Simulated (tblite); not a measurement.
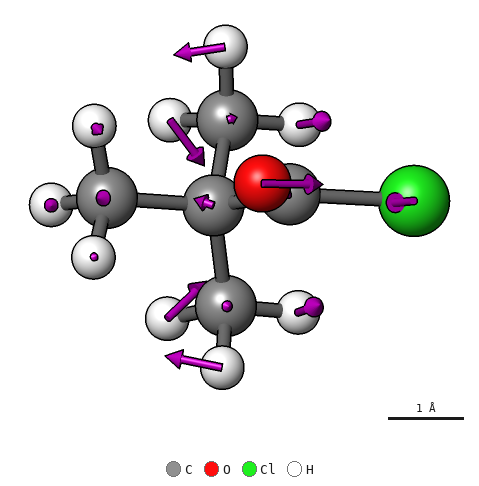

This is a relaxation of C₅H₉ClO. The starting structure is drawn; purple arrows show the displacements, magnified 10 times. The two geometries are superimposed by the best rigid fit.

Style: ball-and-stick. Shown from a free direction.

All numbers below come from GFN2-xTB geometry optimisation, gas phase (tblite). 

Q: What did the optimiser do to the structure, and how much energy did it gain?

A: The largest moves after the best rigid fit, 0.095 Å, are those of O and H atoms. Largest moves by element: O 0.095 Å, H 0.094 Å, Cl 0.083 Å, C 0.071 Å. Near-neighbour distances that change, for instance: C–O 1.232 → 1.184 Å, C–C 1.550 → 1.508 Å, C–Cl 1.738 → 1.776 Å, C–H 1.108 → 1.088 Å. Among the angles between lasting bonds that change: C–C–O 121.3° → 128.3°, O–C–Cl 124.1° → 118.6°, C–C–H 112.2° → 109.4°. After 33 geometry steps the energy has fallen by 0.210 eV. Cost: 0.32 s on 1 thread of Arm Neoverse N1 (shared host).
